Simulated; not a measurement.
# FGeH3O···HCl: what the fields show

```xyz
8

Ge   -0.3732    0.2226    0.0154
O    -0.7956    0.1835    1.7049
H    -0.5153   -0.6096    2.1650
F     1.3569   -0.0714   -0.0527
H    -0.6020    1.6350   -0.4873
H    -0.9808   -0.9118   -0.7972
Cl    1.3631   -2.3382    2.0009
H     1.7703   -1.4417    1.1656
```

Level of theory: RKS BHLYP-D4/def2-SVP.

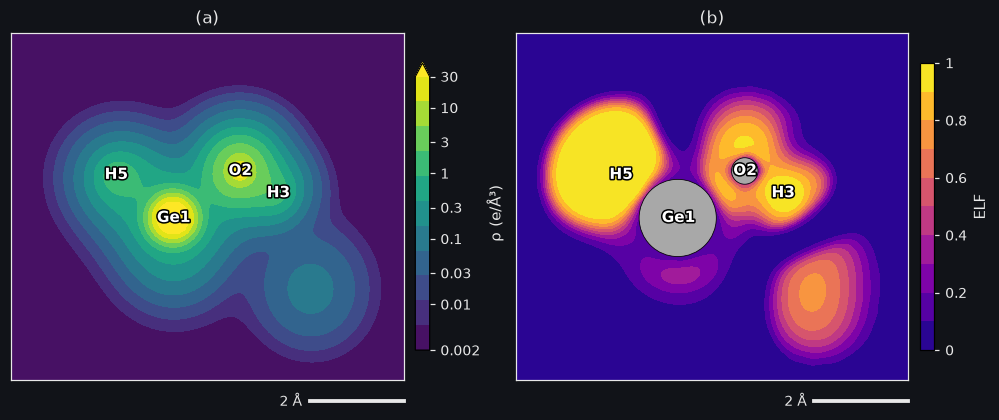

Figure 1. (a) electron density; (b) ELF on the plane of atoms O2, Ge1 and H5. Grey discs cover the atomic cores in the ELF map.

### What does the map show?

- The plane passes through Ge, O and H nuclei.
- Ge–O (1.74 Å): ρ at the midpoint is about 1 e/Å³; the ELF peaks at about 0.85 in the valence shell of O, 0.6 Å from its nucleus, and is about 0.35 at the midpoint.
- O–H (0.96 Å): ρ is about 3.7 e/Å³ halfway; the ELF climbs to about 1 towards the hydrogen, as it does in any bond to H (a covalent bond by its length).
- Ge–H (1.52 Å): ρ is about 1.1 e/Å³ halfway; the ELF climbs to about 1 towards the hydrogen.
- The ELF also peaks beside O2, away from the bonds: lone-pair regions.

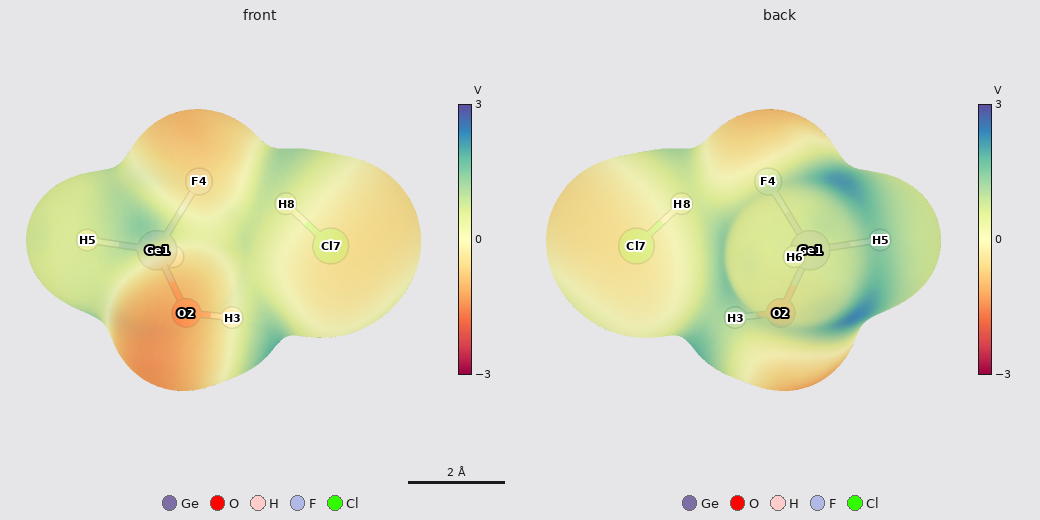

Figure 2. The electrostatic potential painted on the density surface at 0.002 e/bohr³, seen from the front and from behind; the colour scale runs from red (negative) to blue (positive).

### Which sites attract a positive test charge, and which a negative one?

A positive charge is drawn to the negative regions and a negative charge to the positive ones. The most negative region (about −1.5 V) lies over O2, the most positive (about +2.2 V) over Ge1. O2 is a likely acceptor of a hydrogen bond.

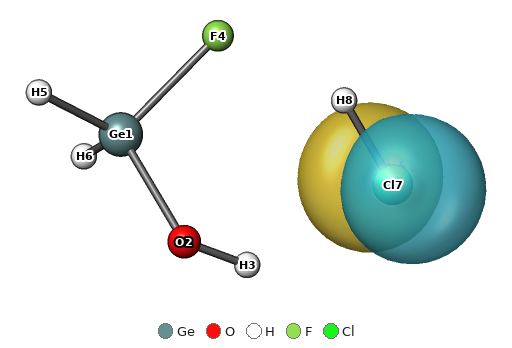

Figure 3. The HOMO at ±0.2 Å⁻³ᐟ² (yellow and cyan are the two phases), seen at a tilt.

### Describe this orbital and give its energy.

By Hirshfeld shares it lies mainly on Cl7 (about 95 %); largely a lone pair of Cl7. Its energy is −10.51 eV.

A run of the BHLYP-D4/def2-SVP relaxation behind this (8 atoms in its input) took 34 s on 2 threads of Arm Neoverse V2, with a peak memory of 0.22 GiB. Command: `dft run input.yaml --threads 2 --pin off --max-ram 3072MiB --backend cpu --events-out ev --progress --plain --runs-dir out`. The host was shared, so the time is rough. The program was a development build.
